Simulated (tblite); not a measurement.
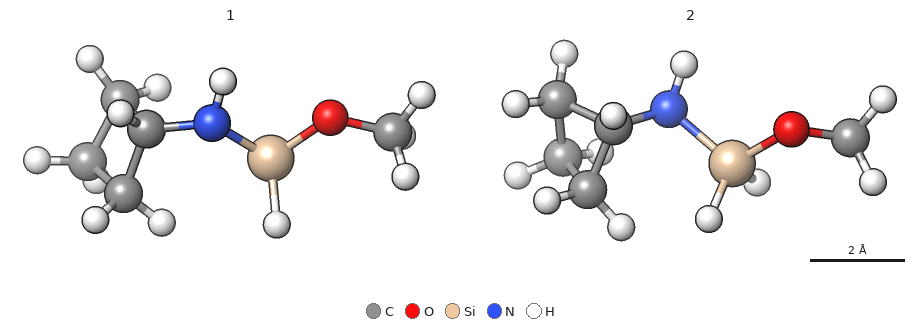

Two geometries of C5H13NOSi, drawn at one scale. One is the start of a relaxation, the other its converged end. Style: ball-and-stick. Shown face on.

Method: tblite, GFN2-xTB geometry optimisation, gas phase. 

Which one is relaxed?

Structure 1 is the relaxed one. After 161 geometry steps the energy has fallen by 107.9 kJ/mol. An H atom moves most after the best rigid fit: 1.54 Å. By element the largest moves are H 1.54 Å, N 1.16 Å, C 0.65 Å, O 0.47 Å, Si 0.13 Å. Near-neighbour distances that change, for instance: N–Si 1.798 → 1.709 Å, O–Si 1.703 → 1.626 Å, C–H 1.125 → 1.091 Å, C–C 1.519 → 1.549 Å. Bond angles that change, for instance: Si–N–C 112.3° → 125.6°, O–Si–N 111.2° → 99.8°, C–O–Si 114.2° → 125.1°. Among other motions, torsion angles change about O–Si by about 55°, C–C by about 50°, C–C by about 50°. The run took 2.2 s on 1 thread of Arm Neoverse N1, with other jobs on the host.
